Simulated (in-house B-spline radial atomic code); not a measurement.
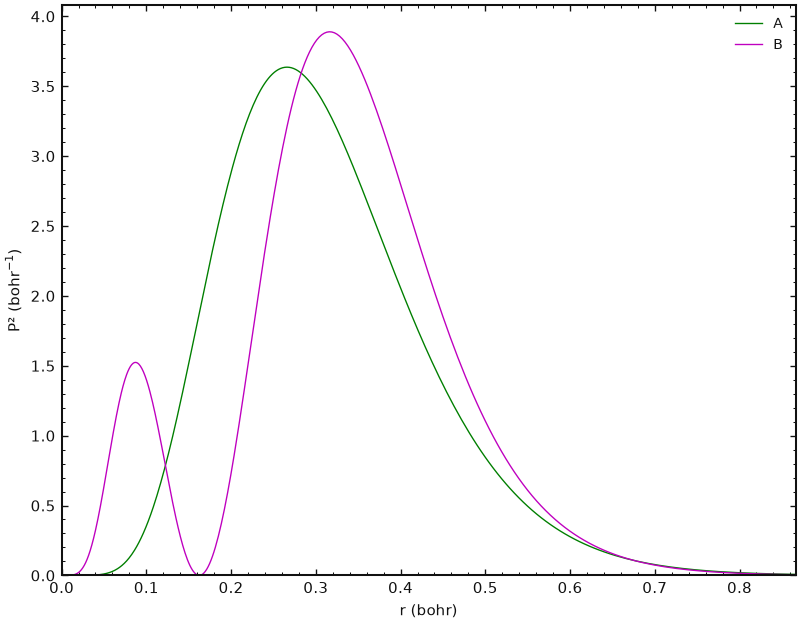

System: the uranium ion U³⁹⁺, configuration [Kr] 4d10 4f7 (high spin). The calculation used an in-house B-spline radial code at this level: scalar-relativistic (spin-free one-electron X2C) PBE, spin-polarised, spherical fractional occupations, Fermi nucleus, basis-set limit. Radial functions and radii carry no picture-change correction.

The plot shows the radial probability densities P² of 4d up and 4f up.

> Which curve belongs to which orbital?

A is 4f up; B is 4d up. 4f up: outer maximum at 0.266 bohr, ⟨r⟩ = 0.314 bohr, 0 nodes, eigenvalue −1737 eV; 4d up: outer maximum at 0.316 bohr, ⟨r⟩ = 0.333 bohr, 1 node, eigenvalue −2077 eV.

Timing: the calculation behind this took 0.41 s of wall time on one thread (processor not recorded).
